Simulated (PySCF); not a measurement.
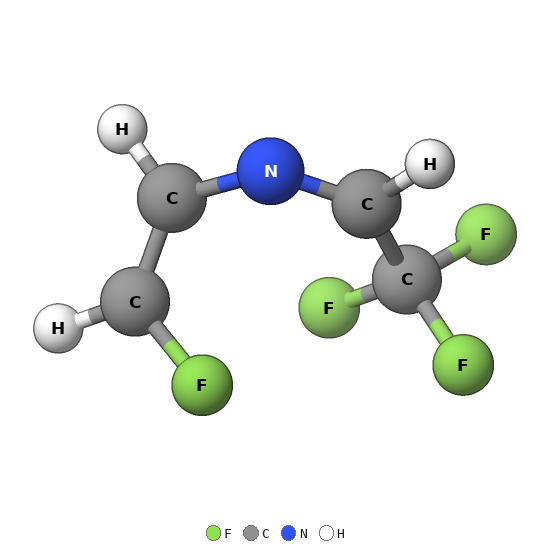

Geometry: a frame of a GFN2-xTB molecular-dynamics simulation, not a minimum. Method: PBE0/pcSseg-1, gas phase (PySCF 2.14.0).

Predict the main results.

The species is C4H3F4N (`F/C=C\N=C/C(F)(F)F`).
- dipole moment: 2.16 D
- HOMO energy (Kohn–Sham orbital): −7.15 eV
- LUMO energy (Kohn–Sham orbital): −1.56 eV
- HOMO–LUMO gap: 5.59 eV

Time and hardware: the PBE0/pcSseg-1 NMR shielding run behind this (12 atoms in its input) took 46 s of wall time on one thread (processor not recorded).
